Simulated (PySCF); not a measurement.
## Frequency calculation of BH2F

System: BH2F.
Method: RKS PBE0-D4/def2-TZVP, density fitting (PySCF 2.14.0).

The geometry comes from this level: PBE0-D4/def2-TZVP.

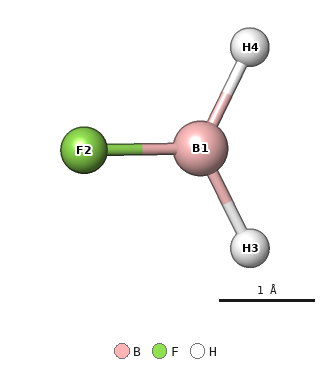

Figure 1. The structure as given in the input (ball-and-stick view, seen at an oblique angle; atoms are numbered from 1 in the order of the input). Bond lengths as drawn: B–F 1.32 Å and B–H 1.20 Å.

The input:
```python
import json, numpy as np
from pyscf import gto, scf, dft, mp, cc
EV, BOHR = 27.211386245988, 0.529177210903
mol = gto.M(atom="""
B -1.598361 0.259133 -0.104282
F -1.690188 -0.928436 -0.665509
H -2.172226 0.433389 0.932188
H -0.946669 1.093091 -0.664286
""", basis="def2-tzvp", charge=0, spin=0, max_memory=8670, verbose=0)
def mean_field(mol, dm=None):
    mf = dft.RKS(mol, xc="pbe0").density_fit()
    mf.conv_tol = 1e-9; mf.grids.level = 4
    mf.kernel(dm0=dm)
    if not mf.converged: mf = mf.newton().run(mf.mo_coeff, mf.mo_occ)
    assert mf.converged
    return mf
def d4(mol):
    from pyscf.dispersion.dftd4 import DFTD4Dispersion
    real = gto.M(atom=[(mol.atom_pure_symbol(i), mol.atom_coord(i)) for i in range(4)], unit='B', charge=mol.charge, spin=None, basis='def2-svp', verbose=0)
    r = DFTD4Dispersion(real, xc="pbe0", atm=True).get_dispersion(grad=True); return r["energy"], r["gradient"]
def energy_and_gradient(mol, dm=None):
    mf = mean_field(mol, dm); e, g = d4(mol)
    return mf, (mf.e_tot + e) * EV, (mf.nuc_grad_method().kernel()[:4] + g) * EV / BOHR
out = {}
from pyscf.hessian import thermo
mf = mean_field(mol); n = mol.natm; h = mf.Hessian().kernel(); x0 = mol.atom_coords()
for i in range(n):
    for a in range(3):
        g = []
        for s in (1, -1):
            x = x0.copy(); x[i, a] += s * 0.005; g.append(d4(mol.set_geom_(x, unit='B', inplace=False))[1])
        h[i, :, a, :] += (g[0] - g[1]) / 0.01
for i in range(n): h[i, i] -= h[i].sum(0)  # translational sum rule: the analytic Hessian lacks the grid's response
w = thermo.harmonic_analysis(mol, h, imaginary_freq=False)['freq_wavenumber']; r = w[w > 0] * 1.239842e-4; T = [298.15, 498.15, 698.15, 898.15]
print("Vibrations: " + " ".join(f"{a:.2f}" for a in w) + f" cm⁻¹, zero-point energy {r.sum() / 2:.6f} eV")
A = [r.sum() / 2 + 8.617333e-5 * t * np.log(1 - np.exp(-r / 8.617333e-5 / t)).sum() for t in T]
out.update(energy=(mf.e_tot + d4(mol)[0]) * EV, converged=True, hessian=(h.transpose(0, 2, 1, 3).reshape(3 * n, -1) * EV / BOHR**2).round(5).tolist(), temperatures=T, free_energy=A)
out['s2'] = mf.spin_square()[0]; out['nelec'] = mol.nelec
print(f"Total energy {out['energy']:.6f} eV, <S^2> {out['s2']:.4f}")
json.dump(out, open("out.json", "w"), default=float)
```

Machine: 4 threads of Arm Neoverse V1, 23 GiB of memory available, shared host.

Launch command:
```bash
OMP_NUM_THREADS=4 python run.py
```

Log:
```
Vibrations: 1017.06 1078.69 1180.33 1362.45 2572.45 2676.98 cm⁻¹, zero-point energy 0.612975 eV
Total energy -3424.315583 eV, <S^2> 0.0000
```

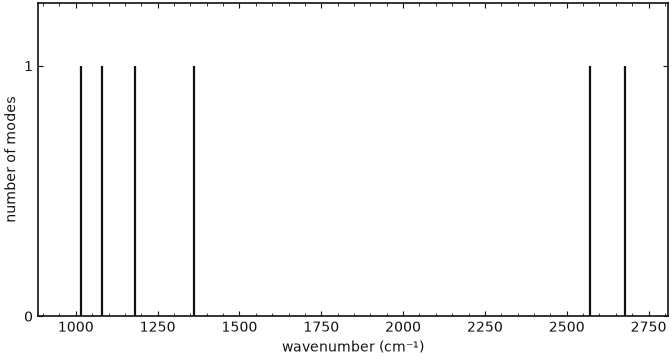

Figure 2. Harmonic vibrational wavenumbers from the force constants; neighbouring modes closer than 8 cm⁻¹ are counted in one stick. 6 modes from 1017 to 2677 cm⁻¹, none imaginary.

Key numbers:

| quantity | value |
| --- | --- |
| outcome | converged |
| total energy | −3424.3156 eV |
| wall time | 13 s (CPU time 44 s) |
| peak memory | 1 GiB |
